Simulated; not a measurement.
# Calculations on C₂H₆B

**1. Relaxation**

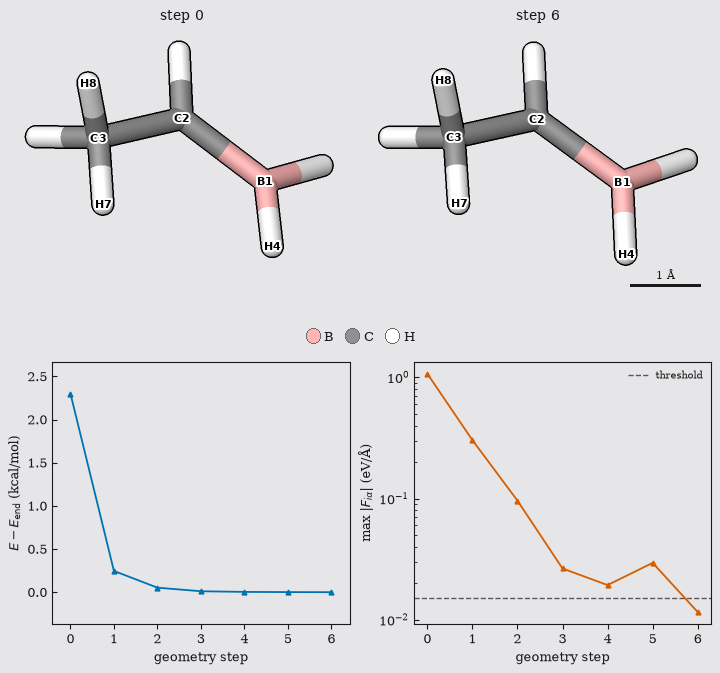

First and last geometry of a relaxation of C₂H₆B (multiplicity 2), with the history of the run. The picture is a stick view, seen at a tilt.

The run was meant to prepare an end point of a later path (torsion) calculation, from a guessed geometry; whether the relaxed structure still is that end point isn't judged here.

All numbers below come from UKS PBE-D4/def2-SVP. Settings: collinear spin; force threshold 0.015 eV/Å; at most 40 steps.

What do the curves and the structures tell?

Answer. It converged. The atom that moves furthest after the best rigid fit is an H atom (0.16 Å). Largest moves by element: H 0.16 Å, C 0.03 Å, B 0.02 Å. Some distances before and after: B–H 1.174 → 1.221 Å, B–C 1.509 → 1.535 Å, C–H 1.086 → 1.109 Å, C–C 1.478 → 1.485 Å. The energy falls by 2.30 kcal/mol in 6 geometry steps. The largest force component goes from 1.1 to 0.012 eV/Å.

| step | E − E(0), kcal/mol | largest force component, eV/Å |
| --- | --- | --- |
| 0 | 0.00 | 1.0709 |
| 1 | -2.06 | 0.3032 |
| 2 | -2.25 | 0.0961 |
| 3 | -2.29 | 0.0265 |
| 4 | -2.30 | 0.0193 |
| 5 | -2.30 | 0.0295 |
| 6 | -2.30 | 0.0116 |

**2. Relaxation**

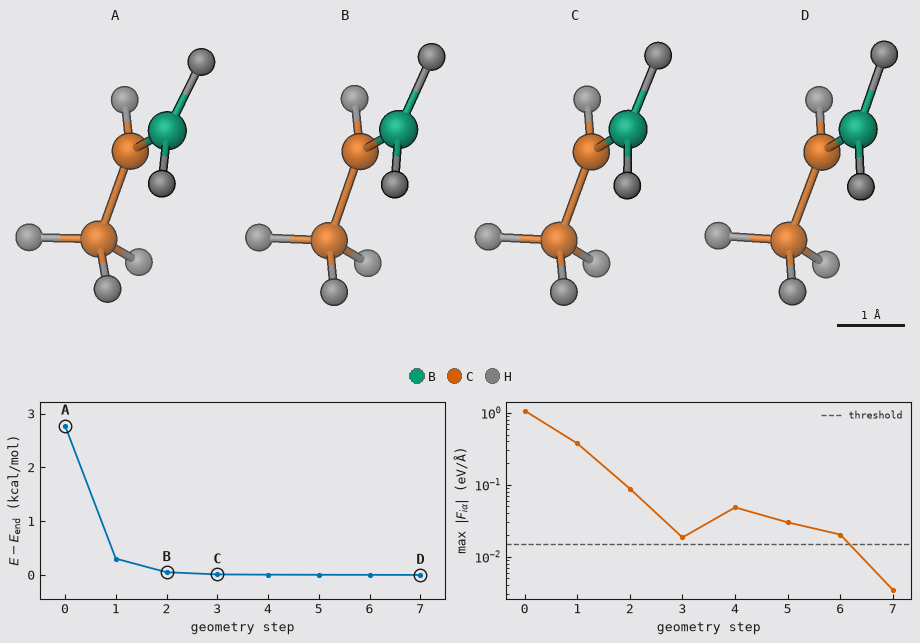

Frames of a relaxation of C₂H₆B (multiplicity 2), marked on the history of the run. Style: ball-and-stick. Shown from a free direction.

The run was meant to prepare an end point of a later path (torsion) calculation, from a guessed geometry; whether the relaxed structure still is that end point isn't judged here.

All numbers below come from an electronic-structure code, UKS PBE-D4/def2-SVP. Set-up: collinear spin; force threshold 0.015 eV/Å; at most 40 steps.

Q: What happens along the run?

A: After 7 geometry steps the energy has fallen by 2.78 kcal/mol. The largest force component goes from 1.1 to 0.0035 eV/Å. The atom that moves furthest after the best rigid fit is an H atom (0.17 Å). Largest moves by element: H 0.17 Å, C 0.03 Å, B 0.03 Å. Near-neighbour distances that change, for instance: B–H 1.174 → 1.221 Å, C–H 1.087 → 1.116 Å, B–C 1.509 → 1.535 Å, C–C 1.478 → 1.485 Å. Bond angles that change, for instance: H–C–H 109.2° → 104.0°, H–C–H 105.7° → 108.7°, C–C–H 110.5° → 113.1°. From step 0 to 2: an H atom moves most (0.08 Å), energy −2.72 kcal/mol. From step 2 to 3: an H atom moves most (0.06 Å), energy −0.04 kcal/mol. From step 3 to 7: an H atom moves most (0.06 Å), energy −0.01 kcal/mol.

```json
{"step": "0", "E − E(0), kcal/mol": "0.00", "largest force component, eV/Å": "1.0705"}
{"step": "1", "E − E(0), kcal/mol": "-2.47", "largest force component, eV/Å": "0.3758"}
{"step": "2", "E − E(0), kcal/mol": "-2.72", "largest force component, eV/Å": "0.0883"}
{"step": "3", "E − E(0), kcal/mol": "-2.77", "largest force component, eV/Å": "0.0186"}
{"step": "4", "E − E(0), kcal/mol": "-2.77", "largest force component, eV/Å": "0.0485"}
{"step": "5", "E − E(0), kcal/mol": "-2.77", "largest force component, eV/Å": "0.0301"}
{"step": "6", "E − E(0), kcal/mol": "-2.77", "largest force component, eV/Å": "0.0204"}
{"step": "7", "E − E(0), kcal/mol": "-2.78", "largest force component, eV/Å": "0.0035"}
```

**3. Path**

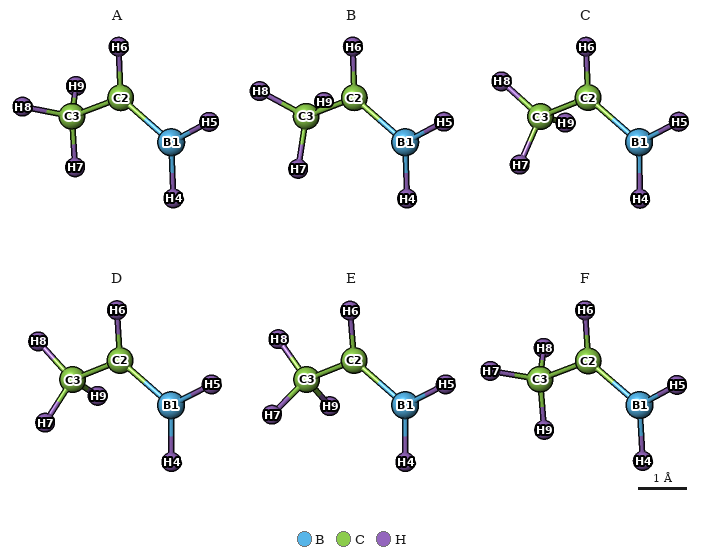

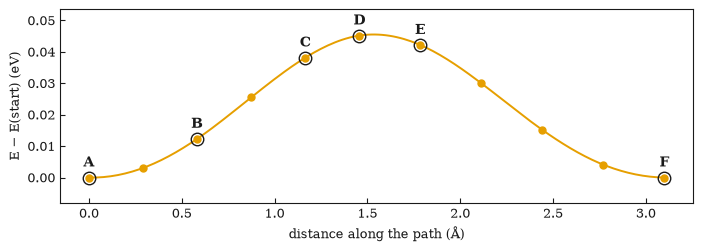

NEB run on C₂H₆B (multiplicity 2). Images are numbered from 0 (start) to 10 (end). Frames A to F are images 0, 2, 4, 5, 6, 10. The picture is a ball-and-stick view, seen from a free direction.

The calculation used UKS PBE-D4/def2-SVP. Settings: 9 movable images; climbing image; force threshold 0.05 eV/Å; iteration limit 60; starting path through a guess of the saddle point.

Q: Describe the mechanism and the energy profile.

A: The two ends have the same energy, and the highest point, image 5, lies 0.045 eV above the start. The motion is a rotation about the C2–C3 bond by about 120°. No bond forms or breaks between the ends. Among the angles between lasting bonds that change up to the highest image: H7–C3–H9 108.7° → 103.7°, H8–C3–H9 104.0° → 108.2°. The band converged in 6 iterations, with a climbing image at the top.

Wall-clock times: PBE-D4/def2-SVP relaxation (2 runs, 9 atoms), 11 to 12 s each; PBE-D4/def2-SVP vibrational analysis, 63 s; PBE-D4/def2-SVP path search (9 atoms), 1.7 min. They ran on one thread of Intel Xeon 6975P-C (Granite Rapids). Launch command: `dft run input.yaml --threads 1 --pin off --max-ram 2048MiB --backend cpu --events-out ev --progress --plain --runs-dir out`. Each time covers all that its run computed. The hosts were shared with other jobs. The program was a development build.
